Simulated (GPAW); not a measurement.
# Run report: Na2F2, molecular dynamics

The run: molecular dynamics of Na2F2 ((NaF)2 ring). Method and program: revPBE/szp(dzp), RKS, scalar-relativistic datasets (GPAW 26.7.0).

The geometry comes from this level: GFN2-xTB.

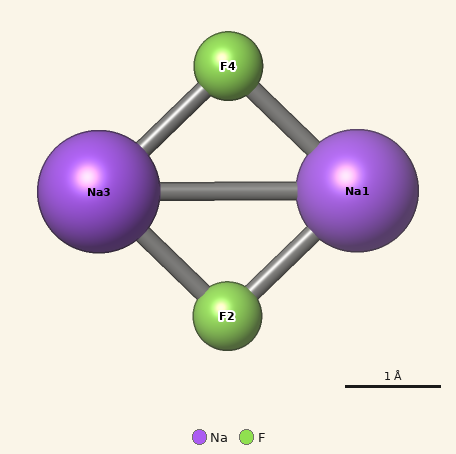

Figure 1. The input geometry (ball-and-stick view, seen on its broad side; atoms are numbered from 1 in the order of the input). Sticks mark near contacts.

The input (mol_md.py):
```python
import numpy as np
from ase import units
from ase.io import read
from ase.md.andersen import Andersen
from ase.md.velocitydistribution import MaxwellBoltzmannDistribution, Stationary, ZeroRotation
from gpaw import GPAW
from gpaw.utilities.adjust_cell import adjust_cell

# Set up the molecule
atoms = read("mol.xyz")
adjust_cell(atoms, 5.0, h=0.16)

# DFT calculator
calc = GPAW(mode="lcao",
            xc="revPBE",
            basis="szp(dzp)",
            maxiter=120,
            h=0.16,
            symmetry="off",
            txt="mol.txt")
atoms.calc = calc

rng = np.random.default_rng(828)
MaxwellBoltzmannDistribution(atoms, temperature_K=100, rng=rng)
Stationary(atoms)
ZeroRotation(atoms)
dyn = Andersen(atoms, timestep=1.0 * units.fs, temperature_K=100, andersen_prob=0.05, rng=rng, trajectory="md.traj", logfile="-")
dyn.run(20)
```

File mol.xyz:
```
4

Na    -0.017610    -1.279400     0.488060
F     -0.971020     0.329810     0.828180
Na     0.016820     1.278550    -0.487270
F      0.971810    -0.328960    -0.828980
```

Machine: 1 thread of Intel Xeon @ 2.70GHz, 189 GiB of memory available, shared host.

Launch command:
```bash
python3 mol_md.py
```

What the program printed:
```
DeprecationWarning: Use thermalize_momenta
Time[ps]      Etot[eV]     Epot[eV]     Ekin[eV]    T[K]
0.0000          -9.7192      -9.7618       0.0425    82.3
0.0010          -9.7192      -9.7567       0.0375    72.6
0.0020          -9.7200      -9.7648       0.0448    86.6
0.0030          -9.7201      -9.7862       0.0661   127.8
0.0040          -9.7202      -9.8198       0.0996   192.7
0.0050          -9.7204      -9.8640       0.1436   277.8
0.0060          -9.7192      -9.9169       0.1977   382.3
0.0070          -9.7195      -9.9758       0.2563   495.7
0.0080          -9.7185     -10.0384       0.3199   618.6
0.0090          -9.7186     -10.1018       0.3831   741.0
0.0100          -9.7189     -10.1639       0.4450   860.7
0.0110          -9.7188     -10.2222       0.5034   973.6
0.0120          -9.9073     -10.2566       0.3494   675.7
0.0130          -9.8912     -10.2896       0.3984   770.6
0.0140          -9.8913     -10.3204       0.4291   829.8
0.0150         -10.0031     -10.3446       0.3415   660.4
0.0160         -10.0032     -10.3658       0.3626   701.3
0.0170         -10.0033     -10.3839       0.3806   736.1
0.0180         -10.0165     -10.3971       0.3806   736.0
0.0190         -10.1071     -10.4048       0.2977   575.7
0.0200         -10.1144     -10.4098       0.2954   571.3
```

Trajectory as extended XYZ (Å, eV, eV/Å), 21 frames, from step=0 to step=20:
```
4
Properties=species:S:1:pos:R:3:forces:R:3 step=0 time_fs=0.0 energy=-9.76176 temperature=82.3
Na    6.0620    5.1210    6.5685   -0.0272  -2.4127   0.9138
F     5.1086    6.7302    6.9086   -2.1317   0.7027   1.8091
Na    6.0964    7.6790    5.5931    0.0431   2.4356  -0.9384
F     7.0514    6.0715    5.2514    2.1161  -0.7246  -1.7891
4
Properties=species:S:1:pos:R:3:forces:R:3 step=1 time_fs=1.0 energy=-9.75672 temperature=72.6
Na    6.0603    5.1228    6.5684    0.0040  -2.4207   0.8840
F     5.1094    6.7312    6.9087   -2.1680   0.6935   1.8502
Na    6.0949    7.6759    5.5947    0.0687   2.4749  -0.9802
F     7.0544    6.0721    5.2495    2.0907  -0.7418  -1.7485
4
Properties=species:S:1:pos:R:3:forces:R:3 step=2 time_fs=2.0 energy=-9.76478 temperature=86.6
Na    6.0586    5.1240    6.5686    0.0467  -2.4138   0.8378
F     5.1091    6.7310    6.9101   -2.1738   0.6981   1.8561
Na    6.0934    7.6743    5.5957    0.0838   2.4697  -0.9952
F     7.0585    6.0728    5.2466    2.0369  -0.7440  -1.6891
4
Properties=species:S:1:pos:R:3:forces:R:3 step=3 time_fs=3.0 energy=-9.78617 temperature=127.8
Na    6.0570    5.1242    6.5691    0.0877  -2.3738   0.7813
F     5.1078    6.7311    6.9125   -2.1484   0.6901   1.8335
Na    6.0920    7.6738    5.5963    0.0974   2.4289  -0.9955
F     7.0636    6.0732    5.2429    1.9651  -0.7361  -1.6208
4
Properties=species:S:1:pos:R:3:forces:R:3 step=4 time_fs=4.0 energy=-9.81983 temperature=192.7
Na    6.0554    5.1233    6.5700    0.1261  -2.3014   0.7158
F     5.1053    6.7315    6.9157   -2.0955   0.6722   1.7891
Na    6.0906    7.6742    5.5965    0.1094   2.3537  -0.9812
F     7.0698    6.0731    5.2383    1.8731  -0.7320  -1.5379
4
Properties=species:S:1:pos:R:3:forces:R:3 step=5 time_fs=5.0 energy=-9.86402 temperature=277.8
Na    6.0538    5.1216    6.5712    0.1613  -2.1970   0.6420
F     5.1017    6.7323    6.9199   -2.0282   0.6485   1.7375
Na    6.0893    7.6757    5.5962    0.1198   2.2447  -0.9524
F     7.0768    6.0727    5.2330    1.7434  -0.7157  -1.4212
4
Properties=species:S:1:pos:R:3:forces:R:3 step=6 time_fs=6.0 energy=-9.91687 temperature=382.3
Na    6.0523    5.1187    6.5726    0.1881  -2.0617   0.5657
F     5.0972    6.7339    6.9250   -1.9405   0.6224   1.6779
Na    6.0880    7.6779    5.5956    0.1289   2.1146  -0.9142
F     7.0848    6.0720    5.2269    1.6159  -0.6811  -1.3006
4
Properties=species:S:1:pos:R:3:forces:R:3 step=7 time_fs=7.0 energy=-9.97581 temperature=495.7
Na    6.0509    5.1149    6.5743    0.2098  -1.9051   0.4873
F     5.0916    6.7358    6.9309   -1.8039   0.5857   1.5685
Na    6.0867    7.6810    5.5946    0.1359   1.9614  -0.8645
F     7.0935    6.0709    5.2202    1.4653  -0.6577  -1.1757
4
Properties=species:S:1:pos:R:3:forces:R:3 step=8 time_fs=8.0 energy=-10.03835 temperature=618.6
Na    6.0525    5.1103    6.5762    0.2055  -1.7212   0.4281
F     5.0840    6.7380    6.9377   -1.6378   0.5145   1.4328
Na    6.0844    7.6849    5.5932    0.1394   1.7896  -0.8056
F     7.1019    6.0695    5.2129    1.3001  -0.6151  -1.0418
4
Properties=species:S:1:pos:R:3:forces:R:3 step=9 time_fs=9.0 energy=-10.10175 temperature=741.0
Na    6.0543    5.1050    6.5782    0.1978  -1.5267   0.3678
F     5.0756    6.7405    6.9451   -1.5215   0.4478   1.3220
Na    6.0822    7.6895    5.5915    0.1407   1.6050  -0.7389
F     7.1110    6.0678    5.2050    1.1769  -0.5263  -0.9453
4
Properties=species:S:1:pos:R:3:forces:R:3 step=10 time_fs=10.0 energy=-10.16390 temperature=860.7
Na    6.0561    5.0991    6.5804    0.1877  -1.3261   0.3072
F     5.0664    6.7432    6.9532   -1.3337   0.3724   1.1714
Na    6.0800    7.6948    5.5895    0.1398   1.4123  -0.6665
F     7.1206    6.0659    5.1967    1.0302  -0.4586  -0.8267
4
Properties=species:S:1:pos:R:3:forces:R:3 step=11 time_fs=11.0 energy=-10.22221 temperature=973.6
Na    6.0580    5.0926    6.5828    0.1760  -1.1240   0.2471
F     5.0565    6.7461    6.9619   -1.1575   0.3122   1.0466
Na    6.0778    7.7008    5.5872    0.1371   1.2161  -0.5904
F     7.1308    6.0637    5.1879    0.9066  -0.4190  -0.7315
4
Properties=species:S:1:pos:R:3:forces:R:3 step=12 time_fs=12.0 energy=-10.25664 temperature=675.7
Na    6.0575    5.0876    6.5852    0.1882  -0.9738   0.1830
F     5.0543    6.7511    6.9712   -1.0664   0.2101   0.9827
Na    6.0733    7.7020    5.5846    0.1516   1.1139  -0.5695
F     7.1390    6.0632    5.1788    0.7689  -0.4003  -0.6015
4
Properties=species:S:1:pos:R:3:forces:R:3 step=13 time_fs=13.0 energy=-10.28963 temperature=770.6
Na    6.0607    5.0822    6.5878    0.1776  -0.8119   0.1386
F     5.0503    6.7562    6.9809   -0.9747   0.1298   0.9213
Na    6.0675    7.7037    5.5818    0.1626   1.0038  -0.5423
F     7.1463    6.0626    5.1694    0.6468  -0.3536  -0.4911
4
Properties=species:S:1:pos:R:3:forces:R:3 step=14 time_fs=14.0 energy=-10.32040 temperature=829.8
Na    6.0640    5.0764    6.5904    0.1662  -0.6526   0.0958
F     5.0457    6.7614    6.9911   -0.8534   0.0689   0.8511
Na    6.0618    7.7059    5.5788    0.1712   0.8889  -0.5095
F     7.1538    6.0618    5.1597    0.5522  -0.3150  -0.4139
4
Properties=species:S:1:pos:R:3:forces:R:3 step=15 time_fs=15.0 energy=-10.34458 temperature=660.4
Na    6.0673    5.0704    6.5909    0.1345  -0.5159   0.0833
F     5.0406    6.7666    6.9997   -0.7392  -0.0109   0.7518
Na    6.0561    7.7084    5.5736    0.1705   0.7807  -0.4674
F     7.1617    6.0608    5.1567    0.4454  -0.2735  -0.3418
4
Properties=species:S:1:pos:R:3:forces:R:3 step=16 time_fs=16.0 energy=-10.36578 temperature=701.3
Na    6.0707    5.0642    6.5916    0.1051  -0.3828   0.0700
F     5.0352    6.7718    7.0087   -0.6253  -0.0639   0.6591
Na    6.0505    7.7112    5.5681    0.1686   0.6697  -0.4203
F     7.1698    6.0596    5.1536    0.3636  -0.2368  -0.2991
4
Properties=species:S:1:pos:R:3:forces:R:3 step=17 time_fs=17.0 energy=-10.38391 temperature=736.1
Na    6.0741    5.0578    6.5922    0.0784  -0.2547   0.0561
F     5.0295    6.7770    7.0180   -0.5385  -0.1100   0.5500
Na    6.0450    7.7143    5.5624    0.1659   0.5579  -0.3693
F     7.1780    6.0584    5.1504    0.2855  -0.2018  -0.2664
4
Properties=species:S:1:pos:R:3:forces:R:3 step=18 time_fs=18.0 energy=-10.39708 temperature=736.0
Na    6.0776    5.0513    6.5916    0.0430  -0.1426   0.0582
F     5.0235    6.7822    7.0264   -0.4475  -0.1738   0.4192
Na    6.0395    7.7177    5.5554    0.1592   0.4514  -0.3127
F     7.1864    6.0571    5.1512    0.2211  -0.1615  -0.2211
4
Properties=species:S:1:pos:R:3:forces:R:3 step=19 time_fs=19.0 energy=-10.40481 temperature=575.7
Na    6.0834    5.0447    6.5911   -0.0079  -0.0500   0.0796
F     5.0196    6.7872    7.0350   -0.3516  -0.2037   0.3370
Na    6.0365    7.7212    5.5482    0.1312   0.3727  -0.2478
F     7.1870    6.0556    5.1520    0.2057  -0.1368  -0.2146
4
Properties=species:S:1:pos:R:3:forces:R:3 step=20 time_fs=20.0 energy=-10.40983 temperature=571.3
Na    6.0890    5.0382    6.5906   -0.0534   0.0343   0.0991
F     5.0163    6.7922    7.0437   -0.2659  -0.2252   0.2532
Na    6.0332    7.7249    5.5410    0.1064   0.2960  -0.1856
F     7.1875    6.0542    5.1526    0.1864  -0.1115  -0.2072
```

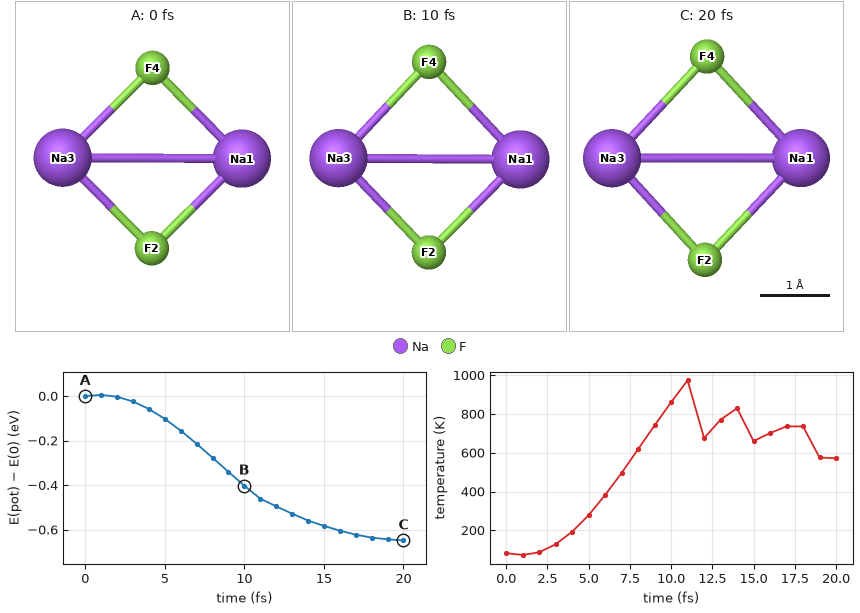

Figure 2. Frames of the molecular dynamics (ball-and-stick, seen at a tilt) above the curves, on which the letters mark them. The trajectory kept here has 21 frames over 20 fs. The temperature starts at 82 K, ranges from 73 to 974 K and averages 736 K over the second half. The potential energy ends 0.648 eV below its first value. After an unweighted best fit of the last frame on the first, the root-mean-square displacement is 0.13 Å.

Key numbers:

- outcome: finished
- mean temperature over the second half: 736 K
- trajectory: 21 frames kept, 20 fs
- basis functions (step not recorded): 38
- wall time: 4.1 min
- peak memory: 1.1 GiB

So short a trajectory is not equilibrated.
